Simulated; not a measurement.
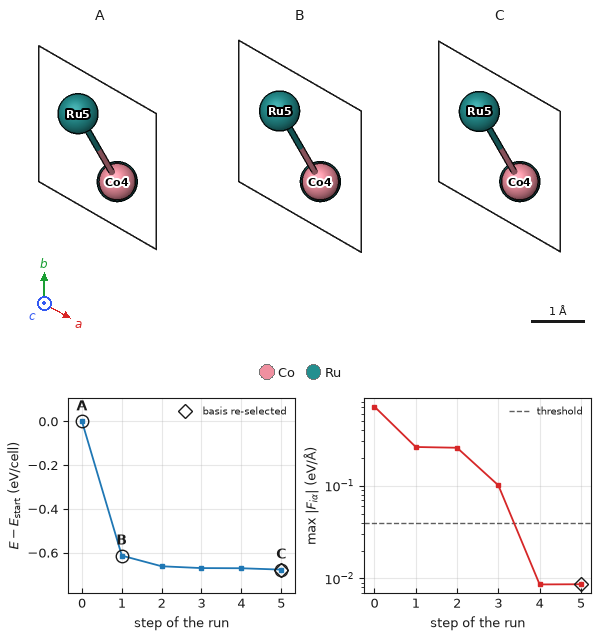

Frames of a relaxation of solid Co₂Ru₃ (a generated structure, set up in P-3m1) (coarse preliminary run), marked on the history of the run. Style: ball-and-stick. Shown: the cell of the calculation, along the c axis.

Level of theory: DFT PBE, scalar-relativistic, plane waves, PAW.

The input:
```yaml
crystal:
  lattice:
    - [2.58355679, 0.0, 0.0]
    - [-1.2917784, 2.23742581, 0.0]
    - [0.0, 0.0, 21.11816547]
  atoms:
    - { symbol: Co, position: [0.33333333, 0.66666667, 0.15], spin: 3.0 }
    - { symbol: Co, position: [0.33333333, 0.66666667, 0.55], spin: 3.0 }
    - { symbol: Co, position: [0.66666667, 0.33333333, 0.45], spin: 3.0 }
    - { symbol: Co, position: [0.66666667, 0.33333333, 0.85], spin: 3.0 }
    - { symbol: Ru, position: [0.33333333, 0.66666667, 0.95] }
    - { symbol: Ru, position: [0.33333333, 0.66666667, 0.35] }
    - { symbol: Ru, position: [0.33333333, 0.66666667, 0.75] }
    - { symbol: Ru, position: [0.66666667, 0.33333333, 0.05] }
    - { symbol: Ru, position: [0.66666667, 0.33333333, 0.25] }
    - { symbol: Ru, position: [0.66666667, 0.33333333, 0.65] }
basis:
  ecutwfc: 420
kpoints:
  mp_grid: { grid: [6, 6, 1] }
hamiltonian:
  xc: pbe
scf:
  occupations: { method: gaussian, width: 0.1 }
  lower_state_search: "off"
output:
  forces: true
  stress: true
  eigenvalues: true
  populations: true
magnetization:
  spin_polarized: true
relax:
  adjacent_minimum: "off"
  f_tol: 0.04
  max_steps: 70
  cell: { stress_tol: 0.4 }
```

Run as
```bash
dft run input.yaml --threads 4 --pin off --max-ram 8192MiB --backend cpu --events-out ev --progress --plain --runs-dir out
```

Question: Describe the path.

Answer: Over 4 accepted moves (5 points after the start) the energy falls by 0.677 eV per cell of the calculation. The largest force component goes from 0.71 to 0.0087 eV/Å. Pressure: 16.91 GPa at the start and 0.08 GPa at the end. At 1 point the geometry stayed and the basis and grid were re-selected for the new cell (energy shift of 6.3 meV per cell of the calculation at most each time). The largest moves relative to the cell, 0.079 Å, are those of Ru6 and Ru10. Ru10 goes along −c. By element the largest moves are Ru 0.079 Å, Co 0.074 Å. The drawn cell changes as follows: a = b 2.584 → 2.670 Å (+3.3 %), c 21.118 → 20.719 Å (−1.9 %); the volume changes by +4.7 %. Among the contacts that change: Co2–Co3 2.585 → 2.466 Å, Ru10–Ru10 2.584 → 2.670 Å, Co1–Co1 2.584 → 2.670 Å, Ru6–Ru9 2.585 → 2.637 Å. The space group stays P-3m1 (No. 164). Cost: 54 s on 4 threads of AMD EPYC (Zen 3) (shared host), peak memory 0.7 GiB. From step 0 to 1: Ru atoms move most (0.07 Å), volume +7.1 %, energy −0.613 eV per cell of the calculation. From step 1 to 5: Co atoms move most (0.02 Å), volume −2.2 %, energy −64.0 meV per cell of the calculation.

Limits of the set-up: the k-point mesh is coarse for a cell with partly filled bands.
